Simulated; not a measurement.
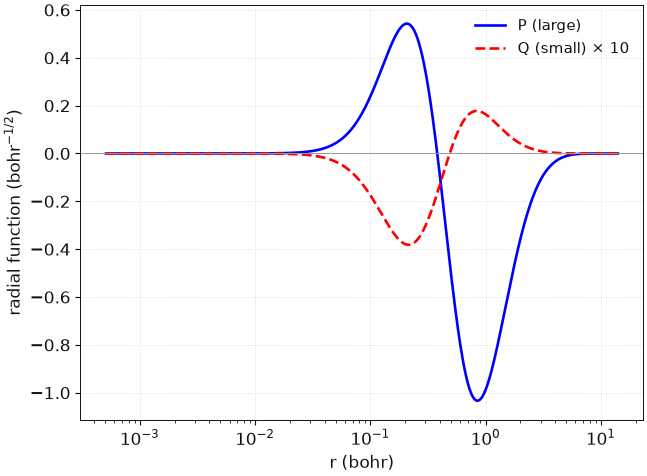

System: Es⁺ (Z = 99, 98 electrons), configuration [Rn] 5f9.5 7s1 7p1.5 (open shells shared over both j by 2j + 1). All numbers are computed, not measured: Dirac Kohn-Sham, PBEsol, spin-unpolarised, spherical densities, finite nucleus (the in-house radial solver).

```
Z 99
configuration [Rn] 5f9.5 7s1 7p1.5
relativity Dirac
functional pbe_sol,pbe_sol
spin unpolarised
j_filling average
nucleus finite rms 5.8505 fm
c 137.035999084
```

The plot shows the large and small radial components of one occupied spinor.

Q: Which spinor (n, l, j) is it?

Answer: It is 5f7/2. The spinor has κ = −4: the large component has l = 3 and 1 radial node (r = 0.380 bohr), the small one has l = 4. The small component carries 0.050 % of the norm; ⟨r⟩ = 1.10 bohr and the eigenvalue is −21.4 eV. The nodes of P give n − l − 1 and its extent picks the shell; Q has as many nodes as P for κ < 0 and one more for κ > 0.

The run behind this took 0.24 s of wall time on one thread (processor not recorded).
